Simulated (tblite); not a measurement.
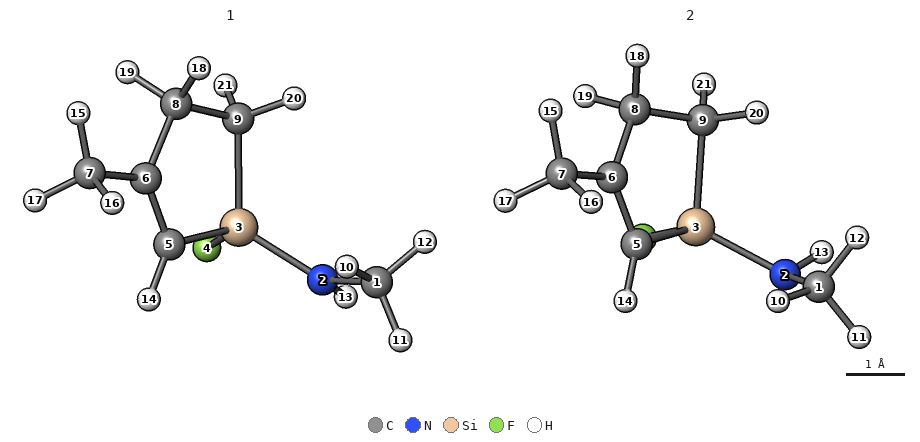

Two geometries of C6H12FNSi, drawn at one scale. One is the start of a relaxation, the other its converged end. The picture is a ball-and-stick view, seen from a free direction.

Computed with GFN2-xTB geometry optimisation, gas phase (tblite 0.8.0). 

### Which one is relaxed?

Structure 1 is the relaxed one. H13 moves most after the best rigid fit: 0.82 Å. Largest moves by element: H 0.82 Å, F 0.45 Å, C 0.34 Å, N 0.14 Å, Si 0.09 Å. Near-neighbour distances that change, for instance: C8–C9 1.475 → 1.538 Å, C6–C8 1.452 → 1.506 Å, C7–H15 1.133 → 1.088 Å, N2–Si3 1.754 → 1.711 Å. Among the angles between lasting bonds that change: N2–Si3–F4 116.2° → 101.2°, C1–N2–Si3 115.7° → 125.6°, N2–Si3–C9 113.7° → 121.8°. Among other motions, torsion angles change about C8–C9 by about 25°. Over 108 geometry steps the energy falls by 69.8 kJ/mol.

Run time: the GFN2-xTB geometry optimisation behind this (21 atoms in its input) took 1.6 s of wall time on one thread of Arm Neoverse N1, with a peak memory of 0.18 GiB. The host was shared, so the time is rough.
